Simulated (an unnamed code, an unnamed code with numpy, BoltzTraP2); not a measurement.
# What limits the mobility in Sr2TeS (invented, alpha-NaFeO2 type)

Aim: how strongly do carriers in Sr2TeS (invented, alpha-NaFeO2 type) couple to the lattice, and what mobility can be expected? The cell was relaxed beforehand at this level; its volume lies 9.0 % under that of the starting entry.

Program: the unnamed code. Level of theory: DFT LDA, scalar-relativistic, plane waves, PAW. Results are calculated unless marked as measured.

### Step 1. The structure

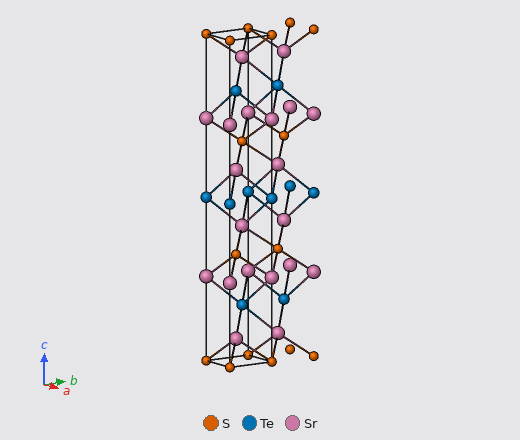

Start, viewed slightly off an axis; sulfur orange, tellurium blue, strontium pink. 1×2×1 cells are drawn. This picture shows the conventional cell, with its axes. Bonds to atoms that aren't drawn are left out. Some periodic images of atoms are drawn too.

### Step 2. Tight relaxation

The runs that follow take small differences, which need a base closer to rest than an ordinary relaxation gives.

input.yaml

```yaml
crystal:
  lattice:
    - [2.1884642609, 1.2635104301, 7.2196604613]
    - [-2.1884642609, 1.2635104301, 7.2196604613]
    - [0.0, -2.5270208603, 7.2196604613]
  atoms:
    - { symbol: S, position: [1.0, 0.0, 0.0] }
    - { symbol: Te, position: [0.5, 0.5, 0.5] }
    - { symbol: Sr, position: [0.2580851826, 0.2580851826, 0.2580851826] }
    - { symbol: Sr, position: [0.7419148174, 0.7419148174, 0.7419148174] }
kpoints:
  mp_grid: { grid: [9, 9, 9] }
hamiltonian:
  xc: lda
scf:
  occupations: { method: fixed }
output:
  forces: true
  stress: true
  eigenvalues: true
relax:
  adjacent_minimum: "off"
  f_tol: 0.001
  max_steps: 60
  cell: { stress_tol: 0.01 }
```

Run with:

```sh
> dft run input.yaml --threads 2 --pin off --max-ram 5120MiB --backend cpu --events-out ev --progress --plain --runs-dir out
```

Numbers of over 12 decimals in the logs are rounded to 6 here.

The log of the run:

```text
[...]
cell:  # Å, volume = 119.8059 Å³
    - [2.188584, 1.263580, 7.220393]
    - [-2.188584, 1.263580, 7.220393]
    - [0, -2.527159, 7.220393]
  atoms:
    - { symbol: S, position: [1.0, 0.0, 5.551115123125783e-17] }
    - { symbol: Te, position: [0.5, 0.5, 0.5] }
    - { symbol: Sr, position: [0.258078, 0.258078, 0.258078] }
    - { symbol: Sr, position: [0.741922, 0.741922, 0.741922] }
[key lines of the parts left out:]
SCF converged after 6 iterations
Free energy (F): -14593.284653 eV
Fermi energy:    7.232938 eV
P = ⅓ Tr σ = -0.0004 GPa (-0.004 kbar)
```

It took 24 s on 2 threads of Intel Xeon 6975P-C (Granite Rapids), shared host; peak memory 0.56 GiB.

Little changed from the start: no atom moved by 0.005 Å and no cell edge by 0.1 %.

Numbers from this step:

```
free energy                         : -14593.2847 eV
pressure                            : -3.56e-4 GPa
energy per atom                     : -3648.3212 eV
volume per atom                     : 29.95 Å³
VBM k                               : 0, 0, 0
CBM k                               : 0.1111, -0.4444, -0.4444
gap on the ground-state mesh        : 1.366 eV
direct gap on the ground-state mesh : 2.035 eV
```

### Step 3. Curvature at the band edges

Central differences along 13 directions give the curvature at each extremum. Two step lengths are used, which the caption names.

input.yaml

```yaml
crystal:
  lattice:
    - [2.1885842624, 1.263579713, 7.2203934449]
    - [-2.1885842624, 1.263579713, 7.2203934449]
    - [0.0, -2.5271594261, 7.2203934448]
  atoms:
    - { symbol: S, position: [1.0, 0.0, 0.0] }
    - { symbol: Te, position: [0.5, 0.5, 0.5] }
    - { symbol: Sr, position: [0.2580784848, 0.2580784848, 0.2580784848] }
    - { symbol: Sr, position: [0.7419215152, 0.7419215152, 0.7419215152] }
kpoints:
  mp_grid: { grid: [9, 9, 9] }
hamiltonian:
  xc: lda
scf:
  occupations: { method: gaussian, width: 0.01 }
  n_extra_bands: 10
output:
  eigenvalues: true
  eigenstates:
    kpoints:
      - [0.0, -0.5, -0.5]
      - [0.002786592, -0.502786592, -0.5]
      - [0.00160884, -0.49839116, -0.503217679]
      - [0.00919329, -0.49080671, -0.49080671]
      - [0.00310804, -0.500832797, -0.502275243]
      - [0.000832797, -0.50310804, -0.497724757]
      - [0.008471056, -0.49546978, -0.493499362]
      - [-0.00453022, -0.508471056, -0.506500638]
      [... 98 more points cut here ...]
checkpoint:
  read: start.run
  write: ck
  compress: false
  write_wavefunctions: false
  write_every: 100000
```

The log of the run:

```text
[...]
Crystal: 4 atoms, lattice volume = 119.806 Å³
Basis set: ecut = 420 eV, 2389 PW (Γ), FFT grids on a1−a3, a2−a3, a3
Bands: 31, of which v1, the nominal top of the filled ones, is band 21 counted from 1 (20 counted from 0)
Symmetry: 12 space group operations
[...]
k-points: 85 of 729
[...]
--- Band table (eV; the first three rows and the last of 85) ---
  k-point 0: bands = [... 17 lower, 5.2585, 6.7388, 7.2329, 7.2329, 9.8079, 10.4248, 10.4248, 10.4958, ... 6 higher]
  k-point 1: bands = [... 17 lower, 5.2697, 6.5157, 6.7358, 7.0990, 10.1256, 10.2673, 10.7269, 10.7959, ... 6 higher]
  k-point 2: bands = [... 17 lower, 5.2910, 5.8106, 6.2950, 6.8309, 9.9570, 10.6453, 11.2458, 11.4455, ... 6 higher]
  k-point 84: bands = [... 17 lower, 5.3664, 5.7270, 6.6333, 6.8574, 10.0750, 10.5092, 11.0624, 11.3594, ... 6 higher]
[key lines of the parts left out:]
SCF converged after 3 iterations
Free energy (F): -14593.284653 eV
Fermi energy:    7.915818 eV
```

It took 8.2 s on 2 threads; peak memory 0.56 GiB; 16 s of CPU time.

This step gave:

- gap: 1.329 eV
- least direct gap at the extrema: 2.010 eV

Principal masses from central differences at 0.008 and 0.03 1/Å; none where several bands meet, where no mass tensor could be fitted or where the gap at the point is too small for a parabola. Band extrema:

| band | point | k1 | k2 | k3 | valleys in the zone | degeneracy | E - E_VBM (eV) | direct gap there (eV) | m1 (m_e) | m2 (m_e) | m3 (m_e) | DOS mass of one valley (m_e) | conductivity mass (m_e) | non-parabolicity (1/eV) |
| --- | --- | --- | --- | --- | --- | --- | --- | --- | --- | --- | --- | --- | --- | --- |
| conduction | F | 0 | -0.5 | -0.5 | 3 | 1 | 1.329 | 2.01 | 0.245 | 0.274 | 1.3 | 0.444 | 0.353 | - |
| valence | Γ | 0 | 0 | 0 | 1 | 2 | 0 | 2.575 | - | - | - | - | - | - |

The refined gap is 1.329 eV, 37 meV under the value on the ground-state mesh, which misses an extremum. Spin–orbit coupling is left out, and with these heavy atoms it can move the edges and change the masses.

### Step 4. Deformation potentials

Levels of different cells share no zero. Differences between bands need none; single edges are taken against a deep semicore band.

This step: DFT LDA, scalar-relativistic, plane waves, PAW (unnamed code with numpy post-processing).

This step gave:

- modulus for uniform scaling (Voigt): 47.5 GPa
- conduction volume potential: 1.932 eV, from the deepest semicore band
- valence volume potential: -1.108 eV, from the deepest semicore band
- longitudinal constants: 83.5, 83.5, 74.8 GPa, along x, y and z of the run's Cartesian frame, ions relaxed
- effective acoustic potentials: 1.85, 2.41 eV, electrons and holes, as the scattering model takes them: the volume part, with a shear part where a uniaxial potential or b and d were obtained; below cubic symmetry the r.m.s. over the strain directions that were run, each counted once
- bulk modulus: 47.5 GPa
- volume deformation potential of the gap: 3.04 eV, dE_gap/dlnV
- pressure coefficient of the gap: -64.1 meV/GPa

Central differences at +-0.005; hydro per unit volume strain; mean over a degenerate set; potential at the nuclei: smooth potential under a Gaussian of 0.2 Å, mean over atoms; neither reference gives absolute potentials. Deformation, by row:

| strain | band | point | kx (Å⁻¹) | ky (Å⁻¹) | kz (Å⁻¹) | dE/d(strain), from the electrostatic potential at the nuclei (eV) | the same from the deepest semicore band (eV) | lowest branch less the mean (eV) | highest branch less the mean (eV) |
| --- | --- | --- | --- | --- | --- | --- | --- | --- | --- |
| hydro | conduction | F | 0.718 | 0.414 | -0.29 | - | 1.932 | - | - |
| hydro | valence | Γ | 0 | 0 | 0 | - | -1.108 | 0 | 0 |
| xx | conduction | F | 0.718 | 0.414 | -0.29 | - | 2.484 | - | - |
| xx | conduction | F | 0 | -0.829 | -0.29 | - | 2.025 | - | - |
| xx | valence | Γ | 0 | 0 | 0 | - | -2.218 | -2.334 | 2.334 |
| zz | conduction | F | 0.718 | 0.414 | -0.29 | - | 1.161 | - | - |
| zz | valence | Γ | 0 | 0 | 0 | - | 1.1 | 0 | 0 |

One per cent more volume, by uniform scaling, moves the gap of 1.33 eV by +30 meV.

### Step 5. Linear response at Γ

Polar scattering is set by the two dielectric constants and the longitudinal optical modes, which linear response at the zone centre gives.

This step: DFT LDA, scalar-relativistic, plane waves, PAW (unnamed code).

input.yaml, the sections that differ from step 3:

```yaml
scf:
  occupations: { method: fixed }
output:
  eigenvalues: true
phonons:
  method: dfpt
  dielectric: true
  rigid_motions: translations
# crystal, kpoints, hamiltonian: as in step 3
# checkpoint: removed
```

The log of the run:

```text
[...]
Crystal: 4 atoms, lattice volume = 119.806 Å³
Basis set: ecut = 420 eV, 2389 PW (Γ), exchange–correlation on 108×108×108 points (8 copies of the dense FFT grid, shifted against one another)
Bands: 26, of which v1, the nominal top of the filled ones, is band 21 counted from 1 (20 counted from 0)
[... 1 set-up line as in the run before ...]
k-points: 205 of 729 (irreducible under 2 space group operations, time reversal used)
[...]
optical modes at Γ + LO–TO along q̂ = [1.0000, 0.0000, 0.0000]:
      ω (cm⁻¹)  modes    IR ((D/Å)²/amu)
[...]
optical modes at Γ + LO–TO along q̂ = [0.0000, 1.0000, 0.0000]:
      ω (cm⁻¹)  modes    IR ((D/Å)²/amu)
[...]
optical modes at Γ + LO–TO along q̂ = [0.0000, 0.0000, 1.0000]:
      ω (cm⁻¹)  modes    IR ((D/Å)²/amu)
[...]
151.31      1             0.6104
        166.60      1             0.0000
        177.54      2            14.6977
        247.09      1             8.3669
[key lines of the parts left out:]
SCF converged after 9 iterations
Free energy (F): -14593.284655 eV
Fermi energy:    7.232939 eV
```

The job ended after 6.1 min (2 threads; peak memory 2.8 GiB; 12 min of CPU time).

This step gave:

| Quantity | Value |
| --- | --- |
| CBM k | 0.4444, 0.4444, -0.1111 |
| point group | -3m |

ε∞:

```
5.94 0.00 0.00
0.00 5.94 0.00
0.00 0.00 5.78
```

ε₀ (ions relaxed, fixed cell):

```
11.96  0.00  0.00
 0.00 11.96  0.00
 0.00  0.00 11.66
```

Born charge (rows field, columns displacement) (e), principal values of the symmetric part by kind of site:

```
atom  atoms with these values    low  middle   high   mean
  S1                        1  -2.61   -2.56  -2.56  -2.58
 Te2                        1  -2.28   -2.26  -2.26  -2.26
 Sr3                        2   2.41    2.41   2.44   2.42
```

In full for Sr3:

```
2.41 0.00 0.00
0.00 2.41 0.00
0.00 0.00 2.44
```

Transverse modes. Infrared lines, with heights relative to the strongest:

| position (cm⁻¹) | label | IR intensity ((D/A)^2/amu), degenerate modes summed, relative |
| --- | --- | --- |
| 104 | Eg | 0.0 |
| 113 | Eu | 18 |
| 135 | A2u | 22 |
| 167 | A1g | 0.0 |
| 178 | Eu | 100 |
| 195 | A2u | 39 |

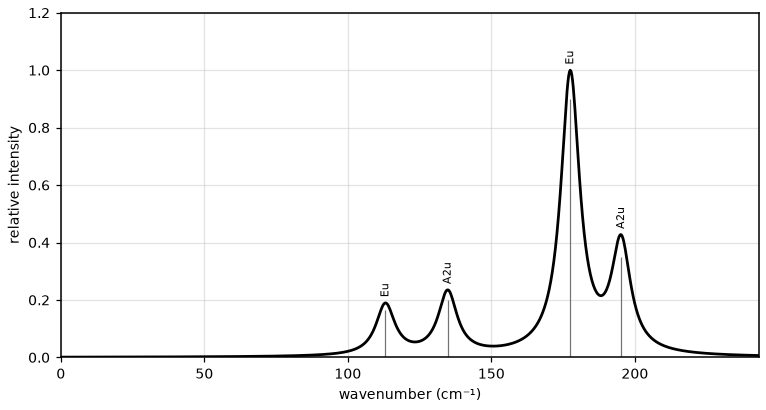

The infrared spectrum, broadened with Lorentzians of width 8 cm⁻¹; bars mark the lines.

No LO-TO term; unit eigenvectors of the mass-weighted matrix. The modes at Γ (shares of kinetic energy by element, %):

```csv
mode,frequency (cm⁻¹),symmetry,S %,Te %,Sr %
1,0.0,-,10,38,52
2,0.0,-,10,38,52
3,0.0,-,10,38,52
4,103.6,Eg,0,0,100
5,103.6,Eg,0,0,100
6,113.1,Eu,7,62,31
7,113.1,Eu,7,62,31
8,134.8,A2u,0,59,41
9,166.6,A1g,0,0,100
10,177.5,Eu,83,0,17
11,177.5,Eu,83,0,17
12,195.2,A2u,90,3,7
```

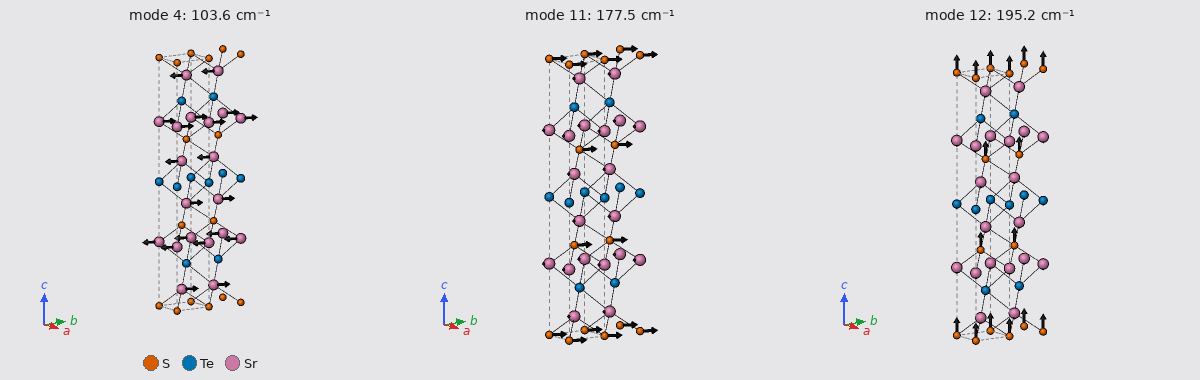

Displacement patterns of modes 4, 11 and 12 at Γ; arrows are exaggerated. Bonds to atoms that aren't drawn are left out. 1×2×1 conventional cells are drawn. Some periodic images of atoms are drawn too.

The ions raise the dielectric constant from 5.89 to 11.9, as means over the axes. At Γ itself the modes leave out the LO-TO term; with it the longitudinal polar modes lie above their transverse partners.

### Step 6. Models fed with these numbers

The masses and dielectric data now enter closed formulas: Feynman's polaron for polar coupling, and, with the potentials and the stiffness, relaxation times for acoustic, polar and impurity scattering.

This step: DFT LDA, scalar-relativistic, plane waves, PAW (unnamed code with numpy post-processing).

This step gave:

```
electron hydrogenic level          : 34.1 meV, effective-mass donor or acceptor, conductivity mass and static constant
electron bohr radius               : 17.8 Å
hole hydrogenic level              : 61.1 meV, effective-mass donor or acceptor, conductivity mass and static constant
hole bohr radius                   : 9.94 Å
Fröhlich estimate of the gap shift : -78 meV, zero-point, weak-coupling estimate
Wannier exciton binding            : 88.8, 21.9 meV, with eps_inf and with eps_static
```

Parabolic valleys; elastic rates added, polar scattering with in-scattering (Rode's ladder). Electrons at 300 K, model:

```csv
n = N_ionised (cm^-3),mobility (cm²/Vs),|S| (uV/K),conductivity (S/cm),power factor (uW/cm K²)
1.00e15,95,1060,0.0152,0.0171
1.00e16,94.4,862,0.151,0.112
1.00e17,91,667,1.46,0.649
1.00e18,80.8,479,12.9,2.97
1.00e19,69.8,293,112,9.59
1.00e20,68.8,125,1100,17.3
```

Parabolic valleys; elastic rates added, polar scattering with in-scattering (Rode's ladder). Holes at 300 K, model:

| n = N_ionised (cm^-3) | mobility (cm²/Vs) | \|S\| (uV/K) | conductivity (S/cm) | power factor (uW/cm K²) |
| --- | --- | --- | --- | --- |
| 1.00e15 | 43.5 | 1072 | 0.00697 | 0.00802 |
| 1.00e16 | 43.3 | 875 | 0.0693 | 0.053 |
| 1.00e17 | 42.1 | 679 | 0.674 | 0.311 |
| 1.00e18 | 38 | 490 | 6.09 | 1.46 |
| 1.00e19 | 32.6 | 305 | 52.2 | 4.84 |
| 1.00e20 | 31.4 | 135 | 503 | 9.21 |

Isotropic Froehlich model, one effective LO mode; binding, v, w, mass and radius near 0 K, while the mobility takes v and w at 300 K. Polarons, by row:

```
 carrier  Froehlich alpha  alpha hw (meV)  Feynman binding energy (meV)     v     w  model mass v²/w² (band masses)  radius (Å)  Hellwarth mobility at 300 K (cm²/Vs)
electron             1.24            35.4                          36.2  3.09  2.78                            1.23        39.3                                  67.4
    hole              1.5            42.6                          43.7  3.12  2.75                            1.29        29.6                                  29.8
```

300 K, model. Mobility against carriers; values in cm²/Vs:

| carriers (cm^-3) | electron, mobility | hole, mobility |
| --- | --- | --- |
| 1.0e15 | 95 | 43.5 |
| 1.0e16 | 94.4 | 43.3 |
| 1.0e17 | 91 | 42.1 |
| 1.0e18 | 80.8 | 38 |
| 1.0e19 | 69.8 | 32.6 |
| 1.0e20 | 68.8 | 31.4 |

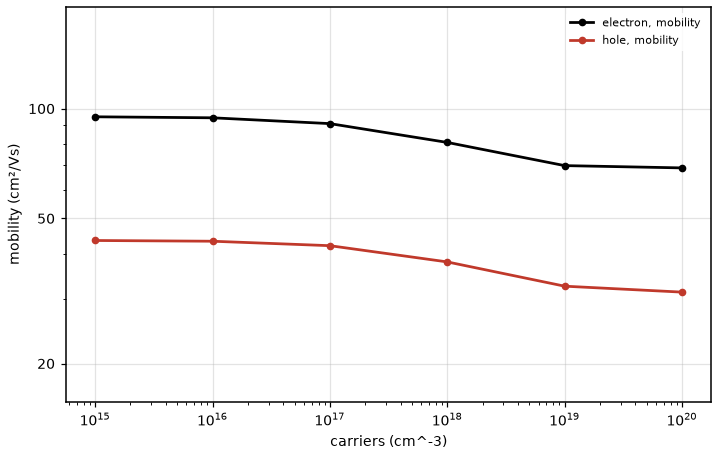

Mobility against carriers.

Models at n = N_ionised = 1e16 cm^-3; no intervalley or optical deformation scattering. Electron mobility against temperature; values in cm²/Vs:

| temperature (K) | Hellwarth polaron | acoustic | polar optical | impurity | total |
| --- | --- | --- | --- | --- | --- |
| 100 | 354 | 71600 | 1300 | 15500 | 1050 |
| 150 | 153 | 39000 | 359 | 24900 | 336 |
| 200 | 102 | 25300 | 184 | 35200 | 178 |
| 300 | 67.4 | 13800 | 95.9 | 57900 | 94.4 |
| 400 | 54.2 | 8950 | 71 | 83000 | 70.1 |
| 500 | 46.8 | 6400 | 59.5 | 1.1e5 | 58.7 |
| 700 | 38.6 | 3870 | 48.2 | 1.7e5 | 47.4 |

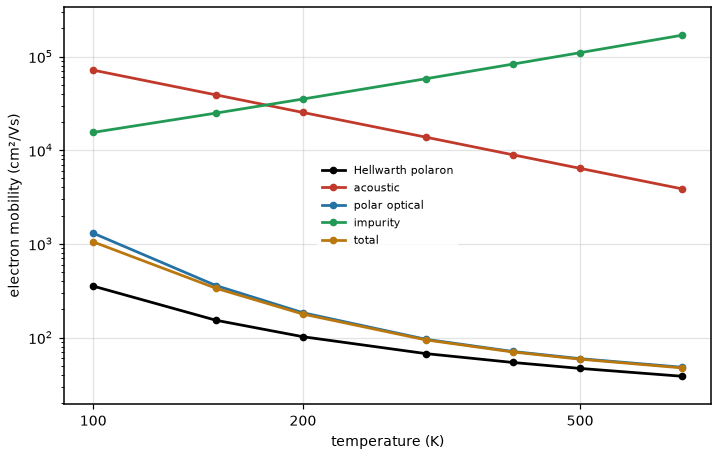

Electron mobility, plotted against temperature.

Models at n = N_ionised = 1e16 cm^-3; no intervalley or optical deformation scattering. Table of hole mobility by temperature; values in cm²/Vs:

| temperature (K) | Hellwarth polaron | acoustic | polar optical | impurity | total |
| --- | --- | --- | --- | --- | --- |
| 100 | 155 | 13500 | 602 | 9790 | 494 |
| 150 | 67 | 7370 | 166 | 15800 | 155 |
| 200 | 44.7 | 4790 | 84.9 | 22500 | 81.7 |
| 300 | 29.8 | 2610 | 44.3 | 37200 | 43.3 |
| 400 | 24.1 | 1690 | 32.8 | 53500 | 32 |
| 500 | 20.9 | 1210 | 27.5 | 71100 | 26.7 |
| 700 | 17.4 | 731 | 22.3 | 1.1e5 | 21.4 |

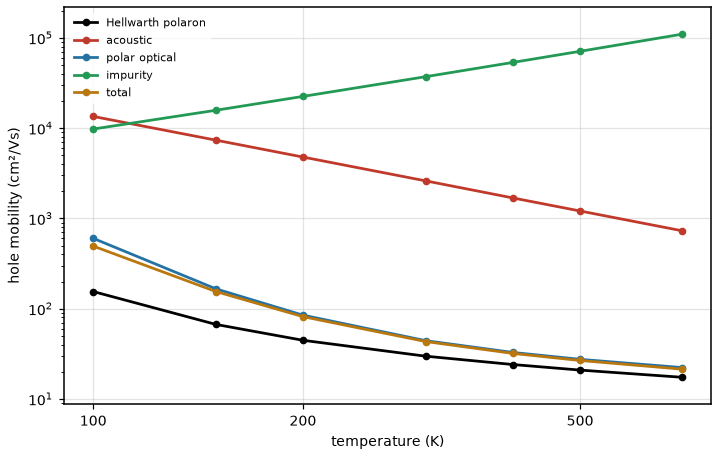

Hole mobility, plotted against temperature.

Formulas: α = (e²/4πε₀ħ)(1/ε∞ − 1/ε₀)√(m/2ħω) with the density-of-states mass of one valley; Feynman's variational v and w at temperature (Ōsaka), with Hellwarth's mobility on the conductivity mass; acoustic rate ∝ D² kT g(E)/C; Brooks–Herring impurities; elastic rates added at each energy, and the polar term solved with its in-scattering on Rode's ladder of energies E ± ħω; hydrogenic level 13.6 eV · m/ε₀² on the conductivity mass. The relaxation-time rows were computed again from the same inputs, since a first pass had left out the in-scattering and read low.

The models took:

| Property | Result |
| --- | --- |
| masses from | DFT LDA, scalar-relativistic, plane waves, PAW  |
| coupling from | DFT LDA, scalar-relativistic, plane waves, PAW  |
| ε∞ | 5.889  |
| ε static | 11.86  |
| LO energy | 28.48 meV, effective (Hellwarth-Biaggio B) |
| longitudinal modulus | 80.6 GPa |
| potential reference | deepest semicore band  |
| electron DOS mass | 0.444 m_e, one valley and band |
| electron conductivity mass | 0.353 m_e |
| electron valleys or bands | 3  |
| electron deformation potential | 1.85 eV (0.5 at least) |
| hole DOS mass | 0.643 m_e, one valley and band |
| hole conductivity mass | 0.631 m_e |
| hole valleys or bands | 2  |
| hole deformation potential | 2.41 eV (0.5 at least) |

### Step 7. What came out

| Property | Result |
| --- | --- |
| electron polaron | α = 1.24, binding 36.2 meV, Hellwarth mobility (polar modes) 67.4 cm²/Vs at 300 K |
| hole polaron | α = 1.5, binding 43.7 meV, Hellwarth mobility (polar modes) 29.8 cm²/Vs at 300 K |
| electron mobility, model, 300 K, 1e17 cm⁻³ | 91 cm²/Vs |
| hole mobility, model, 300 K, 1e17 cm⁻³ | 42.1 cm²/Vs |
| electron hydrogenic level | 34.1 meV, effective-mass donor or acceptor, conductivity mass and static constant |
| electron bohr radius | 17.8 Å |
| hole hydrogenic level | 61.1 meV, effective-mass donor or acceptor, conductivity mass and static constant |
| hole bohr radius | 9.94 Å |
| Fröhlich estimate of the gap shift | -78 meV, zero-point, weak-coupling estimate |
| Wannier exciton binding | 88.8, 21.9 meV, with eps_inf and with eps_static |

In words: The relaxation-time mobilities include in-scattering, computed again from the inputs after a first pass without it. Both carriers couple with intermediate strength, and form large polarons of raised mass. The continuum model cannot tell whether a carrier traps itself on a few atoms, as holes do in many halides and oxides. Two models stand side by side: the polaron model dresses the carrier and counts polar modes alone, while the relaxation-time model keeps the bare mass and adds acoustic and impurity scattering, so their mobilities need not agree. Hellwarth's formula also reads low where kT is well under the phonon energy, by about 3kT/2ħω. For electrons at 300 K and 1e16 cm⁻³ the polar optical scattering limits the model's mobility. For holes at 300 K and 1e16 cm⁻³ the polar optical scattering limits the model's mobility. The masses differ strongly by direction, which one averaged mobility hides. These are closed-form models on parabolic, isotropic bands, good for trends. They leave out intervalley, optical deformation and piezoelectric scattering, so where polar coupling is weak the mobilities can be several times too high, for holes up to ten times. Semilocal functionals usually give gaps that are too small, and light masses that are too light along with them. Spin–orbit coupling is left out, which can shift and split bands of the heavier elements. The structure was built on a prototype and is not known to exist; its stability against other structures was not tested.

[Launcher and loader lines and one remark on files are left out of these logs.]

[Logs are printed without paths, hosts, clocks, repeated set-up lines and the standing remarks that a program may print on its own settings, such as how far it seeks lower states.]

[Hosts, paths, dates, database ids (printed as entryN), source tags and the programs' standing remarks are cut or masked in the printed files.]
